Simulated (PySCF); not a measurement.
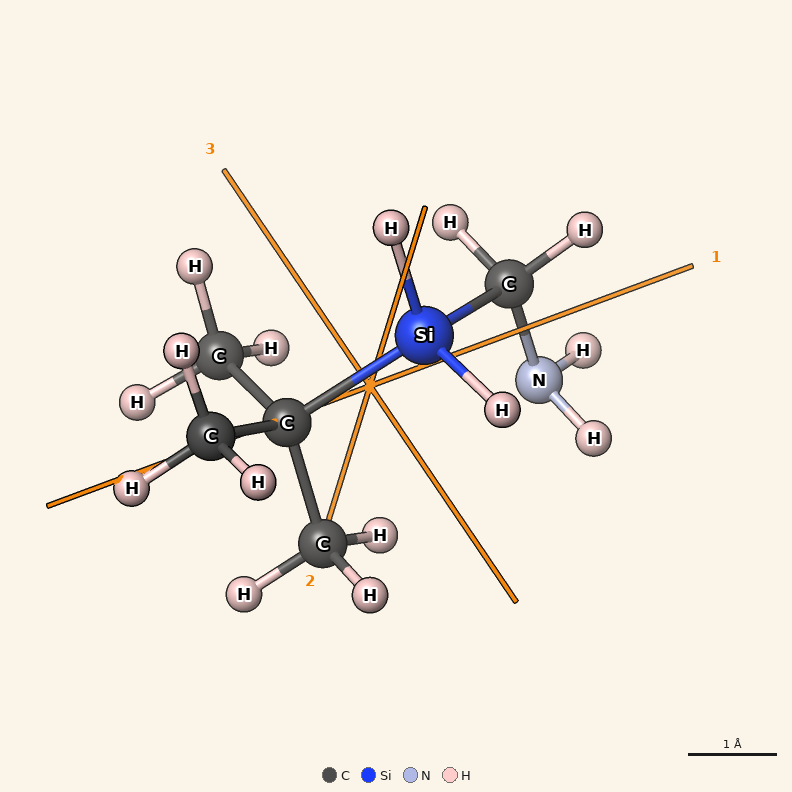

The three principal axes of inertia are drawn and numbered. Distant atoms are faded towards the background colour. The computed structure is the end point of a PBE0-D3(BJ)/def2-SVP optimisation. No frequency run is at hand to confirm it as a minimum. Masses are those of the most abundant isotopes; constants are for the rigid equilibrium geometry.

### Which line is the a axis (least moment of inertia), which b and which c?

a is line 1, b is line 2, c is line 3; the moments are 168, 362, 399 u Å².

### What kind of rotor is it, and what are its rotational constants in GHz?

An asymmetric top (C1): A = 3.01, B = 1.40, C = 1.27 GHz. Ray's parameter κ is −0.85, close to the prolate limit.

Cost: the PBE0-D3(BJ)/def2-SVP geometry optimisation behind this (22 atoms in its input) needed 2.6 min of wall time on one thread of Arm Neoverse N1, with a peak memory of 0.74 GiB. The host was shared with other jobs, which can slow a run.
